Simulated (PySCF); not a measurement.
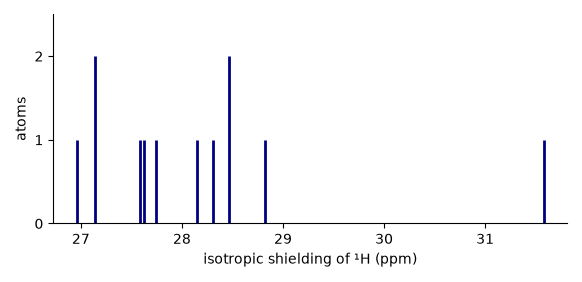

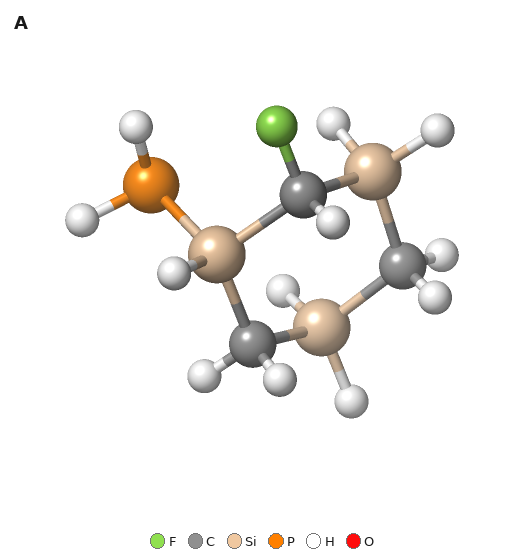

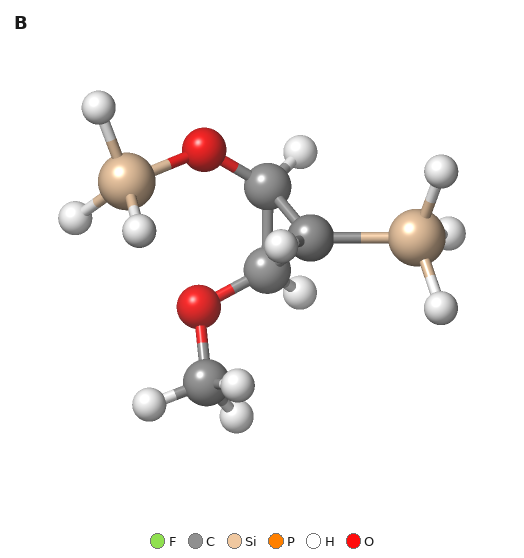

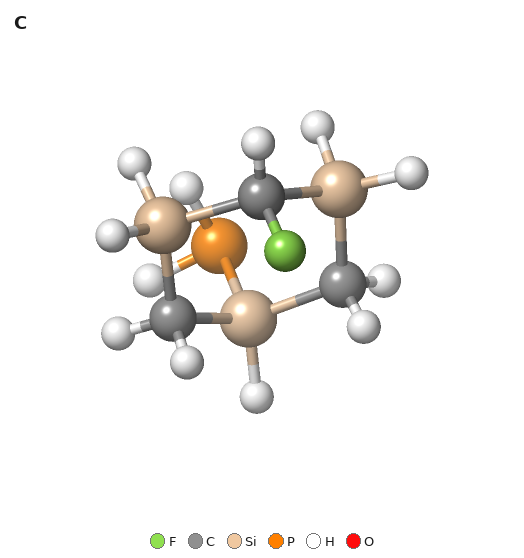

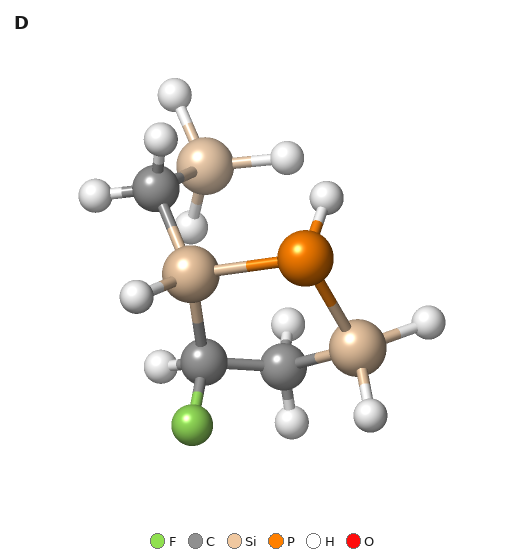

The sticks are computed shieldings of one of the molecules, for one fixed geometry (GFN2-xTB) with near-equal lines merged to their mean. Low shielding means a high chemical shift. Method: GIAO PBE0/pcSseg-1 NMR shielding, non-relativistic, gas phase (PySCF 2.14.0).

**Match the spectrum to a structure.**

B, `CO[C@@H]1[C@@H]([SiH3])[C@@H]1O[SiH3]`. Its 12 H atoms give lines at 26.96, 27.14 (2 atoms), 27.58, 27.63, 27.74, 28.15, 28.31, 28.47 (2 atoms), 28.82, 31.58 ppm.

The geometry is semi-empirical. Around P, Si such bond lengths and angles can be off by a tenth of an ångström or more and by several degrees, and values that hang on the shape move with them.

Run times: 4 timed runs behind this (PBE0/pcSseg-1 NMR shielding; inputs of 20 atoms) needed 73 s to 1.8 min of wall time each, on one thread of Arm Neoverse N1. The hosts were shared, so the times are rough.
